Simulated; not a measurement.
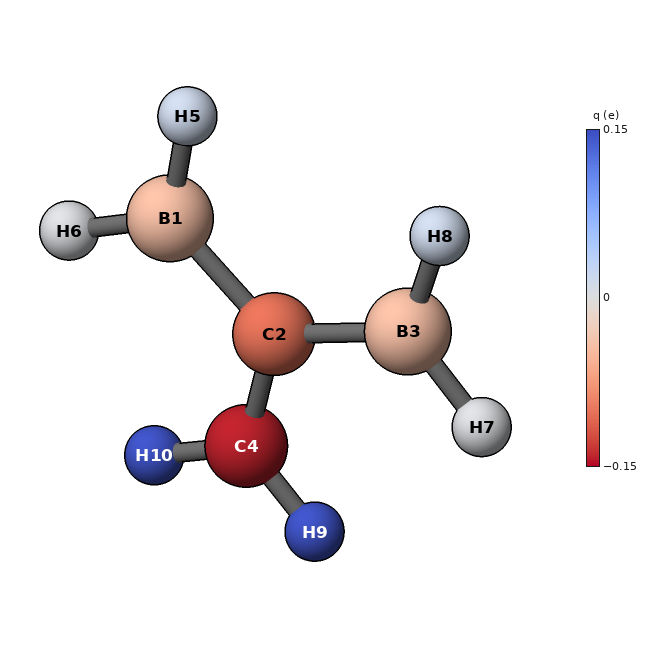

Atoms are coloured by their Mulliken charges. The geometry was computed by an optimisation with PBE0-D4/def2-TZVP. No frequency run is at hand to confirm it as a minimum. Properties computed with RKS PBE0-D4/def2-TZVP.

Give the Mulliken charges atom by atom.

```csv
atom,value (e)
B1,−0.04
C2,−0.10
B3,−0.04
C4,−0.14
H5,0.02
H6,0.00
H7,0.00
H8,0.02
H9,0.14
H10,0.14
```

Mulliken values depend strongly on the basis set and can even reverse the polarity of a bond.

Time and hardware: the PBE0-D4/def2-TZVP run behind this (10 atoms in its input) took 26 s on 2 threads of Arm Neoverse V1. The host was shared, and the program was a development build.
